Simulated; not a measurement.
**GeSiH$_{5}$O: geometry relaxation**

- system: GeSiH$_{5}$O, multiplicity 2
- method: wB97X-V/def2-SVP, UKS

Figures and captions count atoms from 1; the log counts them from 0 in places.

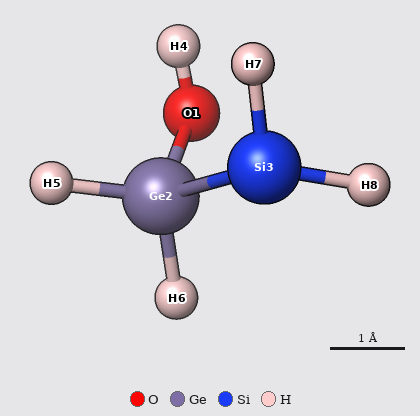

Fig. 1: The starting structure (ball-and-stick view, seen at a tilt; atoms are numbered from 1 in the order of the input). Sticks mark near contacts. Bond lengths as drawn: Ge–H 1.54 to 1.55 Å, Ge–O 1.79 Å, Ge–Si 2.39 Å, H–O 0.96 Å and H–Si 1.49 Å.

**Input file**
```yaml
crystal:
  periodic: [false, false, false]
  atoms:
    - symbol: O
      position_ang: [-1.665400, 1.003200, -0.854800]
    - symbol: Ge
      position_ang: [0.086300, 0.899600, -0.495500]
    - symbol: Si
      position_ang: [0.525800, -1.010700, 0.870400]
    - symbol: H
      position_ang: [-1.973400, 0.267900, -1.389000]
    - symbol: H
      position_ang: [0.873700, 0.832100, -1.824400]
    - symbol: H
      position_ang: [0.388100, 2.226700, 0.215900]
    - symbol: H
      position_ang: [0.060100, -2.236200, 0.166300]
    - symbol: H
      position_ang: [-0.192800, -0.896100, 2.165800]
basis:
  gaussian: {orbitals: def2-SVP}
magnetization: {spin_polarized: true, initial_magnetization: 1}
hamiltonian: {xc: {name: wB97X-V}}
relax: {}
```

Hardware: 1 thread of Arm Neoverse V2, 24 GiB of memory available, shared host.

Command:
```bash
dft run run.yaml --threads 1 --pin off --max-ram 3480MiB --events-out events.jsonl --progress --plain --runs-dir runs
```

**What the program printed**
```
The last accepted step is kept in runs//last_step.txt (removed where the run ends without a failure and the disk answers)
Functional definition: wB97X-V
  name "wB97X-V"
  parameter omega = 0.3/bohr
  parameter cx = 0.167
  parameter cx1 = 0.603
  parameter cx2 = 1.194
  parameter css0 = 0.556
  parameter css1 = -0.257
  parameter cos0 = 1.219
  parameter cos1 = -1.850
  parameter b = 6.0
  parameter c = 0.01
  exchange = spin_sum(e_x_unif_sr(omega)*poly(b97_u_x, 1 - cx, cx1, cx2)) + cx*exact_x_sr(omega) + exact_x_lr(omega)
  correlation = spin_sum(e_c_pw_same_spin*poly(b97_u_same, css0, css1))
      + integral(e_c_pw_opposite_spin*poly(b97_u_opposite, cos0, cos1)) + vv10(b, c)
926 factors; integrals over basis functions are off by at most 2.6e-4 eV
304 factors; integrals over basis functions are off by at most 5.1e-7 eV
mean field evaluation 1: about -66501.0167 eV, gradient 3.2e1 eV
mean field evaluation 2: about -66499.0974 eV, gradient 4.0e1 eV
mean field evaluation 4: about -66504.8260 eV, gradient 9.1e-1 eV
mean field evaluation 8: about -66504.8370 eV, gradient 4.4e-2 eV
mean field evaluation 16: about -66504.8371 eV, gradient 6.8e-5 eV
mean field -66504.83706105 eV, -2444.0076833959 hartree, gradient 3.6e-5 eV, S^2 0.752811; 0 other end points of the search recorded, 0 dependent functions left out
the calculation of the forces begins
reference -66504.83705969 eV, -2444.0076833461 hartree; 30, 29 occupied and 59, 60 virtual orbitals, 926 factors
relax step   1: F+E_penalty+E_count = -66504.83706105 eV  Δ(F+E_penalty+E_count) = +0.000e0 eV  max|allowed force component| = 2.794e-1 eV/Å  Δτ_max = 0.0000 Å  (29 SCF iters, accepted)
these checks for a lower state are left out or cut short: starts, cluster_reference, orbital_swaps, neighbouring_geometries, increment
926 factors; integrals over basis functions are off by at most 2.7e-4 eV
304 factors; integrals over basis functions are off by at most 5.1e-7 eV
mean field -66504.84623319 eV, -2444.0080204659 hartree, gradient 3.9e-5 eV, S^2 0.753052; 0 other end points of the search recorded, 0 dependent functions left out
the calculation of the forces begins
reference -66504.84623182 eV, -2444.0080204156 hartree; 30, 29 occupied and 59, 60 virtual orbitals, 926 factors
relax step   2: F+E_penalty+E_count = -66504.84623319 eV  Δ(F+E_penalty+E_count) = -9.172e-3 eV  max|allowed force component| = 1.257e-1 eV/Å  Δτ_max = 0.0627 Å  (29 SCF iters, accepted)
these checks for a lower state are left out or cut short: starts, cluster_reference, orbital_swaps, neighbouring_geometries, increment
926 factors; integrals over basis functions are off by at most 2.6e-4 eV
304 factors; integrals over basis functions are off by at most 5.2e-7 eV
mean field -66504.85330117 eV, -2444.0082802094 hartree, gradient 2.3e-5 eV, S^2 0.752974; 0 other end points of the search recorded, 0 dependent functions left out
the calculation of the forces begins
reference -66504.85329980 eV, -2444.0082801591 hartree; 30, 29 occupied and 59, 60 virtual orbitals, 926 factors
relax step   3: F+E_penalty+E_count = -66504.85330117 eV  Δ(F+E_penalty+E_count) = -7.068e-3 eV  max|allowed force component| = 8.406e-2 eV/Å  Δτ_max = 0.0457 Å  (30 SCF iters, accepted)
these checks for a lower state are left out or cut short: starts, cluster_reference, orbital_swaps, neighbouring_geometries, increment
926 factors; integrals over basis functions are off by at most 2.7e-4 eV
304 factors; integrals over basis functions are off by at most 5.2e-7 eV
mean field evaluation 32: about -66504.8550 eV, gradient 1.4e-5 eV
mean field -66504.85498934 eV, -2444.0083422485 hartree, gradient 1.6e-5 eV, S^2 0.752954; 0 other end points of the search recorded, 0 dependent functions left out
the calculation of the forces begins
reference -66504.85498797 eV, -2444.0083421981 hartree; 30, 29 occupied and 59, 60 virtual orbitals, 926 factors
relax step   4: F+E_penalty+E_count = -66504.85498934 eV  Δ(F+E_penalty+E_count) = -1.688e-3 eV  max|allowed force component| = 1.093e-1 eV/Å  Δτ_max = 0.0322 Å  (30 SCF iters, accepted)
these checks for a lower state are left out or cut short: starts, cluster_reference, orbital_swaps, neighbouring_geometries, increment
926 factors; integrals over basis functions are off by at most 2.7e-4 eV
304 factors; integrals over basis functions are off by at most 5.2e-7 eV
mean field -66504.85647957 eV, -2444.0083970134 hartree, gradient 2.1e-5 eV, S^2 0.752968; 0 other end points of the search recorded, 0 dependent functions left out
the calculation of the forces begins
reference -66504.85647819 eV, -2444.0083969629 hartree; 30, 29 occupied and 59, 60 virtual orbitals, 926 factors
relax step   5: F+E_penalty+E_count = -66504.85647957 eV  Δ(F+E_penalty+E_count) = -1.490e-3 eV  max|allowed force component| = 3.264e-2 eV/Å  Δτ_max = 0.0633 Å  (29 SCF iters, accepted)
these checks for a lower state are left out or cut short: starts, cluster_reference, orbital_swaps, neighbouring_geometries, increment
926 factors; integrals over basis functions are off by at most 2.7e-4 eV
304 factors; integrals over basis functions are off by at most 5.2e-7 eV
mean field -66504.85663420 eV, -2444.0084026960 hartree, gradient 1.5e-5 eV, S^2 0.752964; 0 other end points of the search recorded, 0 dependent functions left out
the calculation of the forces begins
reference -66504.85663283 eV, -2444.0084026455 hartree; 30, 29 occupied and 59, 60 virtual orbitals, 926 factors
relax step   6: F+E_penalty+E_count = -66504.85663420 eV  Δ(F+E_penalty+E_count) = -1.546e-4 eV  max|allowed force component| = 4.234e-2 eV/Å  Δτ_max = 0.0328 Å  (29 SCF iters, accepted)
these checks for a lower state are left out or cut short: starts, cluster_reference, orbital_swaps, neighbouring_geometries, increment
926 factors; integrals over basis functions are off by at most 2.7e-4 eV
304 factors; integrals over basis functions are off by at most 5.2e-7 eV
mean field -66504.85694648 eV, -2444.0084141722 hartree, gradient 2.0e-5 eV, S^2 0.752974; 0 other end points of the search recorded, 0 dependent functions left out
the calculation of the forces begins
reference -66504.85694511 eV, -2444.0084141216 hartree; 30, 29 occupied and 59, 60 virtual orbitals, 926 factors
relax step   7: F+E_penalty+E_count = -66504.85694648 eV  Δ(F+E_penalty+E_count) = -3.123e-4 eV  max|allowed force component| = 3.113e-2 eV/Å  Δτ_max = 0.0191 Å  (29 SCF iters, accepted)
these checks for a lower state are left out or cut short: starts, cluster_reference, orbital_swaps, neighbouring_geometries, increment
926 factors; integrals over basis functions are off by at most 2.7e-4 eV
304 factors; integrals over basis functions are off by at most 5.2e-7 eV
mean field -66504.85705594 eV, -2444.0084181947 hartree, gradient 1.7e-5 eV, S^2 0.752980; 0 other end points of the search recorded, 0 dependent functions left out
the calculation of the forces begins
reference -66504.85705457 eV, -2444.0084181442 hartree; 30, 29 occupied and 59, 60 virtual orbitals, 926 factors
relax step   8: F+E_penalty+E_count = -66504.85705594 eV  Δ(F+E_penalty+E_count) = -1.095e-4 eV  max|allowed force component| = 5.398e-3 eV/Å  Δτ_max = 0.0128 Å  (27 SCF iters, accepted)
these checks for a lower state are left out or cut short: starts, cluster_reference, orbital_swaps, neighbouring_geometries, increment
926 factors; integrals over basis functions are off by at most 2.7e-4 eV
304 factors; integrals over basis functions are off by at most 5.2e-7 eV
mean field -66504.85708175 eV, -2444.0084191430 hartree, gradient 1.5e-5 eV, S^2 0.752982; 0 other end points of the search recorded, 0 dependent functions left out
the calculation of the forces begins
reference -66504.85708037 eV, -2444.0084190924 hartree; 30, 29 occupied and 59, 60 virtual orbitals, 926 factors
relax step   9: F+E_penalty+E_count = -66504.85708175 eV  Δ(F+E_penalty+E_count) = -2.580e-5 eV  max|allowed force component| = 4.118e-3 eV/Å  Δτ_max = 0.0164 Å  (27 SCF iters, accepted)
926 factors; integrals over basis functions are off by at most 2.7e-4 eV
304 factors; integrals over basis functions are off by at most 5.2e-7 eV
mean field evaluation 64: about -66499.1618 eV, gradient 4.0e1 eV
```

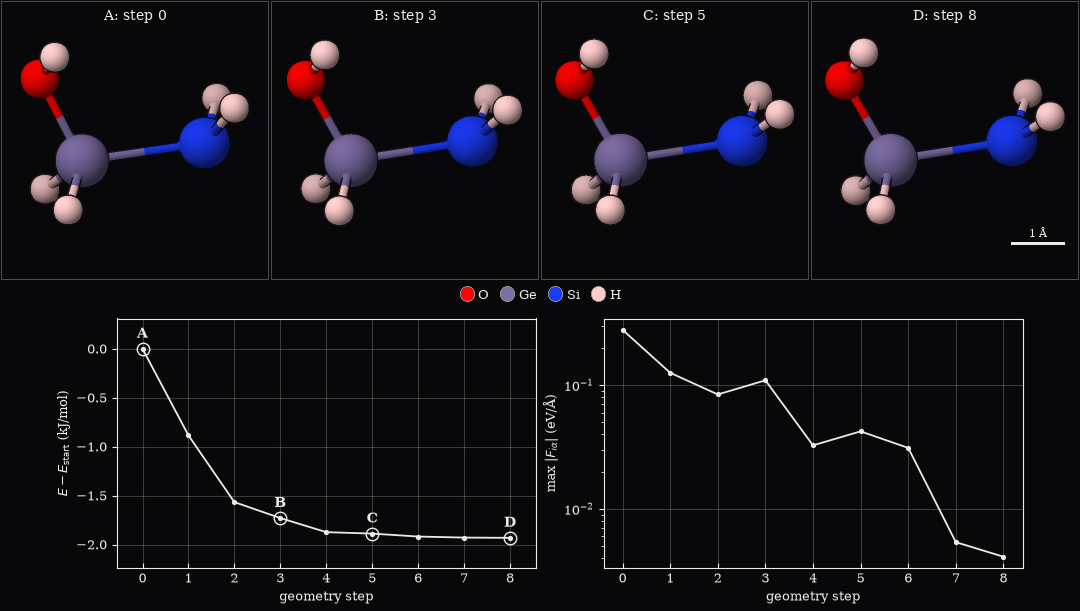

Fig. 2: Frames of the relaxation (ball-and-stick view, seen at a tilt) above the curves, on which the letters mark them (the first geometry is step 0 here and step 1 in the log).

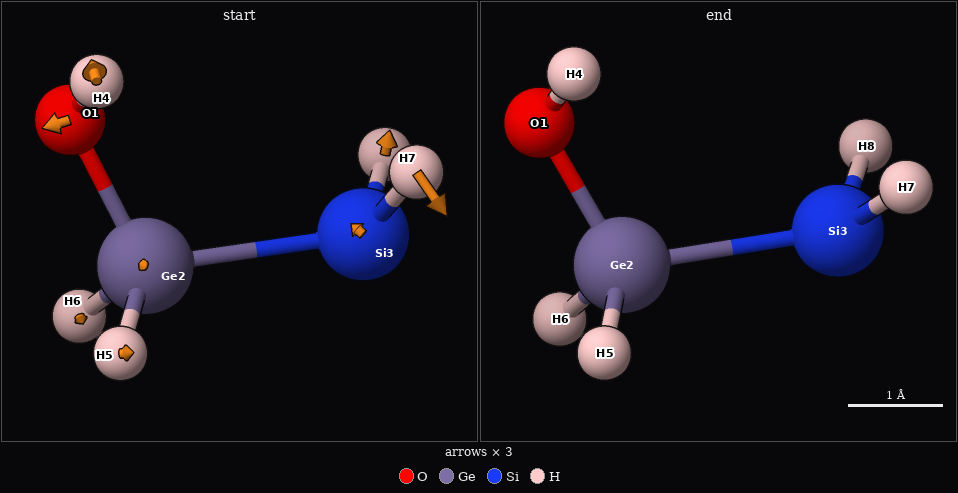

Fig. 3: Before (left) and after (right) the relaxation, at one scale (ball-and-stick view, seen at a tilt). The orange arrows give the displacements, magnified 3 times. The energy falls by 1.93 kJ/mol in 8 geometry steps. The largest force component goes from 0.28 to 0.0041 eV/Å. The atom that moves furthest after the best rigid fit is H7 (0.20 Å). Largest moves by element: H 0.20 Å, O 0.11 Å, Si 0.06 Å, Ge 0.03 Å. Among the contacts that change: Ge2–Si3 2.389 → 2.379 Å, Si3–H8 1.486 → 1.494 Å, Si3–H7 1.488 → 1.495 Å, O1–H4 0.960 → 0.965 Å. Among the angles that change: Ge2–Si3–H7 109.3° → 113.8°, Ge2–Si3–H8 110.4° → 114.1°, O1–Ge2–Si3 109.9° → 112.0°. (Atoms are counted from 1 in the order of the input.)

```
mean field -66504.85708175 eV, -2444.0084191430 hartree, gradient 1.5e-5 eV, S^2 0.752982; 1 other end points of the search recorded, 0 dependent functions left out
the calculation of the forces begins
reference -66504.85708037 eV, -2444.0084190924 hartree; 30, 29 occupied and 59, 60 virtual orbitals, 926 factors
Total energy: -66504.85708037 eV, -2444.0084190924 hartree
Atom 0 at    -1.668139     1.097450    -0.912991 Å, force    -0.001623     0.001817     0.001121 eV/Å
Atom 1 at     0.069225     0.909760    -0.522867 Å, force     0.000485    -0.001765    -0.001639 eV/Å
Atom 2 at     0.472445    -0.976540     0.869116 Å, force    -0.003764     0.000789     0.003152 eV/Å
Atom 3 at    -2.055757     0.305115    -1.303382 Å, force     0.002082    -0.001290    -0.000070 eV/Å
Atom 4 at     0.886921     0.775437    -1.823695 Å, force    -0.000100     0.000387    -0.000447 eV/Å
Atom 5 at     0.422407     2.213534     0.200090 Å, force     0.000374    -0.000207     0.000294 eV/Å
Atom 6 at     0.249926    -2.287862     0.185768 Å, force     0.000036     0.002285     0.001708 eV/Å
Atom 7 at    -0.274629    -0.950394     2.162661 Å, force     0.002510    -0.002016    -0.004118 eV/Å
Dipole moment:     0.114667    -0.257024    -0.068679 e Å
```

**Trajectory as extended XYZ (Å, eV, eV/Å), 9 frames, from step=1 to step=9**
```
8
Properties=species:S:1:pos:R:3:forces:R:3 step=1 energy=-66504.83706
O    -1.6654    1.0032   -0.8548    0.0945   0.1830   0.1456
Ge    0.0863    0.8996   -0.4955    0.1137   0.0959  -0.0423
Si    0.5258   -1.0107    0.8704   -0.0855   0.2794  -0.1988
H    -1.9734    0.2679   -1.3890   -0.1225  -0.2151  -0.1392
H     0.8737    0.8321   -1.8244   -0.0076  -0.0294   0.0471
H     0.3881    2.2267    0.2159    0.0039  -0.0710   0.0204
H     0.0601   -2.2362    0.1663    0.0239  -0.1997  -0.0322
H    -0.1928   -0.8961    2.1658   -0.0205  -0.0432   0.1994
8
Properties=species:S:1:pos:R:3:forces:R:3 step=2 energy=-66504.84623
O    -1.6598    1.0071   -0.8613   -0.0100   0.0908  -0.0739
Ge    0.0971    0.9295   -0.5174   -0.0927  -0.1258   0.0502
Si    0.4721   -0.9880    0.8473    0.0770  -0.0279   0.0147
H    -1.9758    0.2416   -1.3567    0.0013   0.0096   0.0234
H     0.8896    0.8436   -1.8394    0.0006   0.0043   0.0473
H     0.3993    2.2391    0.2209    0.0028  -0.0364  -0.0177
H     0.0738   -2.2671    0.1770    0.0187   0.0475  -0.0155
H    -0.1941   -0.9193    2.1843    0.0022   0.0378  -0.0286
8
Properties=species:S:1:pos:R:3:forces:R:3 step=3 energy=-66504.85330
O    -1.6635    1.0382   -0.8946    0.0174  -0.0201  -0.0303
Ge    0.0841    0.9166   -0.5119   -0.0841  -0.0172  -0.0297
Si    0.4838   -0.9927    0.8523   -0.0060   0.0010  -0.0020
H    -1.9959    0.2587   -1.3579    0.0065   0.0453   0.0339
H     0.8900    0.8290   -1.8246    0.0200  -0.0057   0.0251
H     0.3918    2.2244    0.2252    0.0127  -0.0190   0.0053
H     0.0945   -2.2713    0.1777    0.0231   0.0165   0.0101
H    -0.1824   -0.9164    2.1885    0.0104  -0.0009  -0.0125
8
Properties=species:S:1:pos:R:3:forces:R:3 step=4 energy=-66504.85499
O    -1.6671    1.0604   -0.9176    0.0226  -0.1093  -0.0370
Ge    0.0745    0.9123   -0.5138   -0.0737   0.0142  -0.0417
Si    0.4837   -0.9917    0.8520   -0.0317  -0.0070   0.0060
H    -2.0135    0.2693   -1.3529    0.0262   0.1031   0.0560
H     0.8964    0.8187   -1.8155    0.0126  -0.0024   0.0076
H     0.3894    2.2143    0.2292    0.0117  -0.0022   0.0076
H     0.1150   -2.2785    0.1817    0.0210   0.0146   0.0174
H    -0.1761   -0.9184    2.1916    0.0114  -0.0111  -0.0159
8
Properties=species:S:1:pos:R:3:forces:R:3 step=5 energy=-66504.85648
O    -1.6683    1.0793   -0.9234    0.0074   0.0055   0.0051
Ge    0.0689    0.9095   -0.5218   -0.0133  -0.0041   0.0090
Si    0.4757   -0.9866    0.8582    0.0196   0.0326  -0.0246
H    -2.0392    0.2912   -1.3382    0.0074   0.0038   0.0052
H     0.8942    0.8062   -1.8207    0.0024  -0.0066   0.0084
H     0.4033    2.2057    0.2253   -0.0060  -0.0072  -0.0127
H     0.1764   -2.2899    0.1920   -0.0022  -0.0206  -0.0074
H    -0.2086   -0.9289    2.1834   -0.0153  -0.0033   0.0171
8
Properties=species:S:1:pos:R:3:forces:R:3 step=6 energy=-66504.85663
O    -1.6700    1.0891   -0.9157   -0.0063  -0.0166  -0.0076
Ge    0.0664    0.9104   -0.5213    0.0423   0.0045   0.0151
Si    0.4765   -0.9815    0.8607   -0.0184  -0.0027   0.0096
H    -2.0368    0.2950   -1.3222   -0.0378   0.0010  -0.0084
H     0.8885    0.7901   -1.8199    0.0030   0.0019  -0.0140
H     0.4105    2.2096    0.2129    0.0057   0.0116   0.0060
H     0.2056   -2.2897    0.1884    0.0071   0.0046  -0.0024
H    -0.2383   -0.9366    2.1718    0.0044  -0.0044   0.0017
8
Properties=species:S:1:pos:R:3:forces:R:3 step=7 energy=-66504.85695
O    -1.6692    1.0936   -0.9188   -0.0091   0.0096   0.0016
Ge    0.0666    0.9097   -0.5236    0.0311  -0.0013   0.0176
Si    0.4730   -0.9798    0.8636   -0.0010  -0.0045  -0.0043
H    -2.0485    0.3011   -1.3163   -0.0167  -0.0112  -0.0085
H     0.8895    0.7868   -1.8220   -0.0006  -0.0012  -0.0044
H     0.4151    2.2084    0.2110   -0.0026   0.0018  -0.0043
H     0.2245   -2.2919    0.1901    0.0015   0.0089   0.0013
H    -0.2486   -0.9414    2.1708   -0.0026  -0.0021   0.0010
8
Properties=species:S:1:pos:R:3:forces:R:3 step=8 energy=-66504.85706
O    -1.6684    1.0940   -0.9156    0.0021   0.0010   0.0014
Ge    0.0688    0.9100   -0.5227   -0.0013  -0.0028   0.0029
Si    0.4732   -0.9783    0.8667   -0.0022   0.0054   0.0033
H    -2.0516    0.3018   -1.3106   -0.0008  -0.0008  -0.0003
H     0.8888    0.7813   -1.8224    0.0005  -0.0008  -0.0018
H     0.4180    2.2122    0.2049    0.0002   0.0021  -0.0001
H     0.2335   -2.2878    0.1864    0.0005  -0.0037  -0.0015
H    -0.2599   -0.9467    2.1680    0.0009  -0.0005  -0.0038
8
Properties=species:S:1:pos:R:3:forces:R:3 step=9 energy=-66504.85708
O    -1.6681    1.0975   -0.9130   -0.0016   0.0018   0.0011
Ge    0.0692    0.9098   -0.5229    0.0005  -0.0018  -0.0016
Si    0.4724   -0.9765    0.8691   -0.0038   0.0008   0.0032
H    -2.0558    0.3051   -1.3034    0.0021  -0.0013  -0.0001
H     0.8869    0.7754   -1.8237   -0.0001   0.0004  -0.0004
H     0.4224    2.2135    0.2001    0.0004  -0.0002   0.0003
H     0.2499   -2.2879    0.1858    0.0000   0.0023   0.0017
H    -0.2746   -0.9504    2.1627    0.0025  -0.0020  -0.0041
```

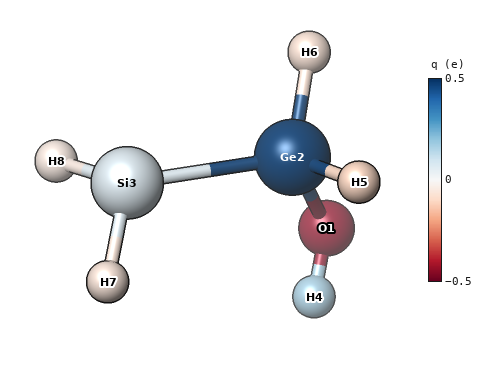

Fig. 4: Mulliken charges, as the colour of each atom (ball-and-stick view, seen at a tilt; atoms are numbered from 1 in the order of the input). By element: O −0.44, Ge +0.48, Si +0.06 and H −0.10 to +0.18 e.

**Key numbers**

| quantity | value |
| --- | --- |
| outcome | converged |
| total energy | −2444.008419 hartree |
| basis functions | 89 |
| largest force | 0.005 eV/Å |
| ⟨S²⟩ | 0.753 |
| SCF solution under orbital rotations | stable |
| dipole moment | 1.39 D |
| wall time | 2.3 min |
| peak memory | 0.41 GiB |
